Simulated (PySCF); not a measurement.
# GaCl2O (charge +1): single-point calculation

The run: single-point calculation of GaCl2O, charge +1. Method and program: CCSD(T)/aug-cc-pVDZ, RHF (PySCF 2.14.0).

The run did not end well. The geometry is that of the parent species in another charge or spin state. The geometry comes from this level: PBE0-D4/def2-TZVP.

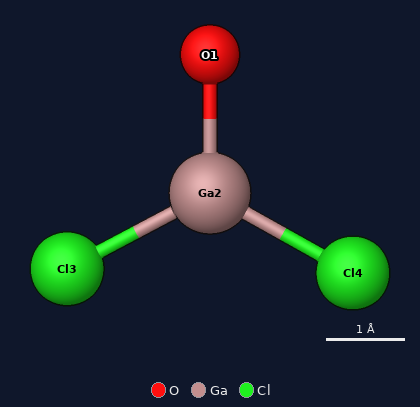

Figure 1. The input geometry (ball-and-stick view, seen on its broad side; atoms are numbered from 1 in the order of the input). Sticks mark near contacts. Bond lengths as drawn: Cl–Ga 2.11 Å and Ga–O 1.79 Å.

**The input (calc.py)**
```python
from pyscf import gto, cc

molecule = gto.M(
    atom='''
O    0.746300   1.055700   1.312100
Ga   0.035800   0.016900   0.034200
Cl   0.760400  -1.952900  -0.180900
Cl  -1.486800   0.819800  -1.185700
''',
    verbose=3,
    charge=1,
    basis='aug-cc-pvdz',
    max_memory=1860,
    spin=0,
)

mf = molecule.RHF()
mf.conv_tol = 1e-10
mf.kernel()
if not mf.converged:
    mf = mf.newton().run(mf.mo_coeff, mf.mo_occ)

mycc = cc.CCSD(mf, frozen=20)
mycc.kernel()
e_t = mycc.ccsd_t()
e_final = mycc.e_tot + e_t
print(f'total energy: {e_final:.8f} hartree')
```

Launch command:
```bash
OMP_NUM_THREADS=1 python calc.py
```

**What the program printed**
```
converged SCF energy = -2916.69154841047
CCSD not converged
E(CCSD) = -2917.249865343791  E_corr = -0.5583169333257609
CCSD(T) correction = -0.0564292726097382
total energy: -2917.30629462 hartree
```

**Outcome**

- outcome: not converged
- total energy: −2917.306295 hartree
- SCF energy: −2916.691548 hartree
- correlation energy: −0.614746 hartree
- (T) correction: −0.056429 hartree
- basis functions: 113
- T1 diagnostic: 0.104
- HOMO of the SCF reference: −18.11 eV
- LUMO of the SCF reference: −10.83 eV
- hardware: 1 thread of AMD EPYC (Zen 3), 189 GiB of memory available, shared host
- wall time: 4.6 min
- peak memory: 0.86 GiB

The run did not converge. Its last values are not results. Further notes kept with the run: dipole of an ion depends on the origin; large T1 diagnostic.
